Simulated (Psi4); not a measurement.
**AlBrCl: energy and gradient calculation**

The run: energy and gradient calculation of AlBrCl, multiplicity 2. Method and program: HF/def2-SVPD, UHF (Psi4 1.11).

The geometry comes from this level: PBE0-D4/def2-TZVP.

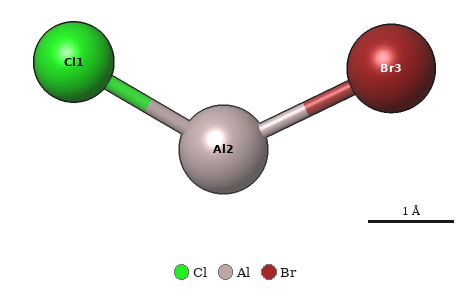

The input geometry (ball-and-stick view, seen at a tilt; atoms are numbered from 1 in the order of the input). Sticks mark near contacts.

Input file (albrcl.in):
```
memory 1.6 GB

molecule mol {
  0 2
  Cl     0.439900     1.761100     0.423900
  Al    -0.648100     0.131300    -0.337700
  Br     0.197100    -1.957200    -0.099400
  symmetry c1
}

set {
  basis         def2-SVPD
  reference     uhf
  scf_type      df
  diis_max_vecs 4
}

e_tot, wfn = gradient("scf", return_wfn=True)
```

Launched with:
```bash
psi4 -n 1 albrcl.in albrcl.out
```

Log:
```
Psi4 1.11 release

gradient() will perform analytic gradient computation.

   => Loading Basis Set <=

    Name: DEF2-SVPD
    Role: ORBITAL
    Keyword: BASIS

         ---------------------------------------------------------
                                   SCF
                              UHF Reference
                        1 Threads,   1525 MiB Core
         ---------------------------------------------------------

  ==> Geometry <==

    Molecular point group: c1
    Full point group: Cs

    Geometry (in Angstrom), charge = 0, multiplicity = 2:

       Center              X                  Y                   Z               Mass
    ------------   -----------------  -----------------  -----------------  -----------------
         CL           0.512043416363     2.405501555891     0.000000000000    34.968852682000
         AL          -0.807427871456     0.768729696217    -0.000000000000    26.981538530000
         BR           0.049165701512    -1.328704362520     0.000000000000    78.918337600000

  Running in c1 symmetry.

  Rotational constants: A =      0.65851  B =      0.04696  C =      0.04384 [cm^-1]
  Rotational constants: A =  19741.51678  B =   1407.87342  C =   1314.15405 [MHz]
  Nuclear repulsion =  245.578057614561999

  Charge       = 0
  Multiplicity = 2
  Electrons    = 65
  Nalpha       = 33
  Nbeta        = 32

  ==> Algorithm <==

  SCF Algorithm Type is DF.
  DIIS enabled.
  MOM disabled.
  Fractional occupation disabled.
  Guess Type is SAD.
  Energy threshold   = 1.00e-08
  Density threshold  = 1.00e-08
  Integral threshold = 1.00e-12

  ==> Primary Basis <==

  Basis Set: DEF2-SVPD
    Blend: DEF2-SVPD
    Number of shells: 36
    Number of basis functions: 92
    Number of Cartesian functions: 100
    Spherical Harmonics?: true
    Max angular momentum: 2

   => Loading Basis Set <=

    Name: (DEF2-SVPD AUX)
    Role: JKFIT
    Keyword: DF_BASIS_SCF

  ==> Integral Setup <==

  DFHelper Memory: AOs need 0.036 GiB; user supplied 1.118 GiB.
  SCF_SUBTYPE=INCORE selected. In-core MEM_DF algorithm will be used.
  Using in-core AOs.

  ==> MemDFJK: Density-Fitted J/K Matrices <==

    J tasked:                   Yes
    K tasked:                   Yes
    wK tasked:                   No
    Memory [MiB]:              1144
    Algorithm:                 Core
    Schwarz Cutoff:           1E-12
    Mask sparsity (%):       3.8989
    Fitting Condition:        1E-10

   => Auxiliary Basis Set <=

  Basis Set: (DEF2-SVPD AUX)
    Blend: DEF2-UNIVERSAL-JKFIT
    Number of shells: 136
    Number of basis functions: 522
    Number of Cartesian functions: 681
    Spherical Harmonics?: true
    Max angular momentum: 5

  Minimum eigenvalue in the overlap matrix is 1.8723925804E-03.
  Reciprocal condition number of the overlap matrix is 3.4033901671E-04.
    Using symmetric orthogonalization.

  ==> Pre-Iterations <==

  SCF Guess: Superposition of Atomic Densities via on-the-fly atomic UHF (no occupation information).

   -------------------------
    Irrep   Nso     Nmo
   -------------------------
     A         92      92
   -------------------------
    Total      92      92
   -------------------------

  ==> Iterations <==

                           Total Energy        Delta E     RMS |[F,P]|

   @DF-UHF iter SAD: -3271.31734809099817   -3.27132e+03   0.00000e+00
   @DF-UHF iter   1: -3273.19399791907153   -1.87665e+00   1.19342e-02 ADIIS/DIIS
   @DF-UHF iter   2: -3273.36413088394647   -1.70133e-01   6.64942e-03 ADIIS/DIIS
   @DF-UHF iter   3: -3273.42752395522575   -6.33931e-02   3.11563e-04 ADIIS/DIIS
   @DF-UHF iter   4: -3273.42841194751372   -8.87992e-04   9.29759e-05 DIIS
   @DF-UHF iter   5: -3273.42856979706994   -1.57850e-04   3.22845e-05 DIIS
   @DF-UHF iter   6: -3273.42859198119550   -2.21841e-05   8.94241e-06 DIIS
   @DF-UHF iter   7: -3273.42859385418251   -1.87299e-06   3.19991e-06 DIIS
   @DF-UHF iter   8: -3273.42859408317463   -2.28992e-07   1.05822e-06 DIIS
   @DF-UHF iter   9: -3273.42859410433903   -2.11644e-08   5.04849e-07 DIIS
   @DF-UHF iter  10: -3273.42859410919345   -4.85443e-09   2.02117e-07 DIIS
   @DF-UHF iter  11: -3273.42859411001336   -8.19909e-10   7.58729e-08 DIIS
   @DF-UHF iter  12: -3273.42859411010613   -9.27685e-11   3.38648e-08 DIIS
   @DF-UHF iter  13: -3273.42859411012205   -1.59162e-11   1.38650e-08 DIIS
   @DF-UHF iter  14: -3273.42859411012660   -4.54747e-12   6.01123e-09 DIIS
  Energy and wave function converged.

  ==> Post-Iterations <==

   @Spin Contamination Metric:   3.693123120E-03
   @S^2 Expected:                7.500000000E-01
   @S^2 Observed:                7.536931231E-01
   @S   Expected:                5.000000000E-01
   @S   Observed:                5.000000000E-01

    Orbital Energies [Eh]
    ---------------------

    Alpha Occupied:

       1A   -489.978315     2A   -104.802307     3A    -65.146080
       4A    -58.552698     5A    -58.518049     6A    -58.516960
       7A    -58.516893     8A    -10.564424     9A     -9.837263
      10A     -8.039988    11A     -8.036428    12A     -8.036368
      13A     -7.451963    14A     -7.446475    15A     -7.446054
      16A     -4.980648    17A     -3.297140    18A     -3.294394
      19A     -3.293361    20A     -3.192500    21A     -3.190940
      22A     -3.190293    23A     -3.185956    24A     -3.185936
      25A     -1.094474    26A     -1.014687    27A     -0.591418
      28A     -0.514434    29A     -0.488140    30A     -0.483767
      31A     -0.437425    32A     -0.435074    33A     -0.342443

    Alpha Virtual:

      34A      0.019911    35A      0.056773    36A      0.082858
      37A      0.089633    38A      0.105235    39A      0.111487
      40A      0.116069    41A      0.129253    42A      0.151740
      43A      0.164945    44A      0.167284    45A      0.190317
      46A      0.190856    47A      0.218340    48A      0.230138
      49A      0.251670    50A      0.268544    51A      0.295719
      52A      0.308509    53A      0.322014    54A      0.333749
      55A      0.337709    56A      0.361653    57A      0.372202
      58A      0.384717    59A      0.396251    60A      0.430890
      61A      0.449867    62A      0.494541    63A      0.601742
      64A      0.654706    65A      0.674749    66A      0.686736
      67A      0.734349    68A      0.756695    69A      0.793624
      70A      0.832799    71A      0.933270    72A      0.935044
      73A      0.977533    74A      1.002241    75A      1.010238
      76A      1.011415    77A      1.064878    78A      1.121237
      79A      1.230155    80A      1.235634    81A      1.262861
      82A      1.288321    83A      1.308198    84A      1.319749
      85A      1.371265    86A      1.434781    87A      1.716880
      88A      4.035680    89A      4.037610    90A      4.062085
      91A      4.076997    92A      4.190722

    Beta Occupied:

       1A   -489.977749     2A   -104.801198     3A    -65.145739
       4A    -58.546702     5A    -58.516898     6A    -58.516842
       7A    -58.516500     8A    -10.563168     9A     -9.836128
      10A     -8.036498    11A     -8.035968    12A     -8.034995
      13A     -7.448974    14A     -7.446243    15A     -7.445305
      16A     -4.968970    17A     -3.289690    18A     -3.289343
      19A     -3.283581    20A     -3.191399    21A     -3.190065
      22A     -3.189268    23A     -3.185751    24A     -3.185715
      25A     -1.085376    26A     -1.004534    27A     -0.566692
      28A     -0.496081    29A     -0.482550    30A     -0.476369
      31A     -0.436381    32A     -0.430353

    Beta Virtual:

      33A     -0.007433    34A      0.060754    35A      0.080407
      36A      0.091285    37A      0.098785    38A      0.114327
      39A      0.115647    40A      0.125660    41A      0.131029
      42A      0.155483    43A      0.166826    44A      0.175348
      45A      0.192550    46A      0.195400    47A      0.220747
      48A      0.234732    49A      0.266155    50A      0.290372
      51A      0.297114    52A      0.310804    53A      0.326911
      54A      0.340479    55A      0.347855    56A      0.373340
      57A      0.377477    58A      0.390104    59A      0.403124
      60A      0.451807    61A      0.467910    62A      0.515866
      63A      0.619003    64A      0.683898    65A      0.693661
      66A      0.707723    67A      0.747907    68A      0.776539
      69A      0.806403    70A      0.839621    71A      0.934358
      72A      0.936514    73A      0.984449    74A      1.009644
      75A      1.012629    76A      1.016510    77A      1.067712
      78A      1.131206    79A      1.231265    80A      1.237702
      81A      1.268879    82A      1.295648    83A      1.309432
      84A      1.326677    85A      1.377792    86A      1.440244
      87A      1.722244    88A      4.036287    89A      4.038371
      90A      4.064642    91A      4.079890    92A      4.194016

    Final Occupation by Irrep:
              A
    DOCC [    32 ]
    SOCC [     1 ]
    NA   [    33 ]
    NB   [    32 ]

  @DF-UHF Final Energy: -3273.42859411012660

   => Energetics <=

    Nuclear Repulsion Energy =            245.5780576145619989
    One-Electron Energy =               -5044.2889807105411819
    Two-Electron Energy =                1525.2823289858529279
    Total Energy =                      -3273.4285941101265962

  UHF NO Occupations:
  HONO-2 :   31  A 1.9997211
  HONO-1 :   32  A 1.9987932
  HONO-0 :   33  A 1.0000000
  LUNO+0 :   34  A 0.0012068
  LUNO+1 :   35  A 0.0002789
  LUNO+2 :   36  A 0.0002630
  LUNO+3 :   37  A 0.0000355

Computation Completed

Properties will be evaluated at   0.000000,   0.000000,   0.000000 [a0]

Properties computed using the SCF density matrix

 Multipole Moments:

 ------------------------------------------------------------------------------------
     Multipole            Electronic (a.u.)      Nuclear  (a.u.)        Total (a.u.)
 ------------------------------------------------------------------------------------

 L = 1.  Multiply by 2.5417464519 to convert [e a0] to [Debye]
 Dipole X            :         -0.5355680           -0.1342172           -0.6697852
 Dipole Y            :         -8.1941901            8.2814598            0.0872698
 Dipole Z            :         -0.0000000           -0.0000000           -0.0000000
 Magnitude           :                                                    0.6754467

 ------------------------------------------------------------------------------------

	total time  =          2 seconds =       0.03 minutes

         ------------------------------------------------------------
                                   SCF GRAD
         ------------------------------------------------------------

  ==> Geometry <==

    Molecular point group: c1
    Full point group: Cs

    Geometry (in Angstrom), charge = 0, multiplicity = 2:

       Center              X                  Y                   Z               Mass
    ------------   -----------------  -----------------  -----------------  -----------------
         CL           0.512043416363     2.405501555891     0.000000000000    34.968852682000
         AL          -0.807427871456     0.768729696217    -0.000000000000    26.981538530000
         BR           0.049165701512    -1.328704362520     0.000000000000    78.918337600000

  Nuclear repulsion =  245.578057614561999

  ==> Basis Set <==

  Basis Set: DEF2-SVPD
    Blend: DEF2-SVPD
    Number of shells: 36
    Number of basis functions: 92
    Number of Cartesian functions: 100
    Spherical Harmonics?: true
    Max angular momentum: 2

  ==> DFJKGrad: Density-Fitted SCF Gradients <==

    Gradient:                    1
    J tasked:                  Yes
    K tasked:                  Yes
    wK tasked:                  No
    Integrals threads:           1
    Memory [MiB]:             1144
    Schwarz Cutoff:          1E-12
    Fitting Condition:       1E-10

   => Auxiliary Basis Set <=

  Basis Set: (DEF2-SVPD AUX)
    Blend: DEF2-UNIVERSAL-JKFIT
    Number of shells: 136
    Number of basis functions: 522
    Number of Cartesian functions: 681
    Spherical Harmonics?: true
    Max angular momentum: 5

  -Total Gradient:
     Atom            X                  Y                   Z
    ------   -----------------  -----------------  -----------------
       1       -0.004794149357    -0.005349733958     0.000000000007
       2        0.006341245656     0.002481599580    -0.000000000012
       3       -0.001547096301     0.002868134045     0.000000000006

	total time  =          1 seconds =       0.02 minutes

    Psi4 run time: 0:00:03.74
```

Summary:

```tsv
quantity	value
outcome	converged
total energy	−3273.428594 hartree
basis functions	92
largest force	0.369 eV/Å
⟨S²⟩	0.754
dipole moment	1.72 D
hardware	1 thread of Intel Xeon @ 2.90GHz (Ice Lake), 64 GiB of memory available, shared host
wall time	5.1 s
peak memory	0.26 GiB
```
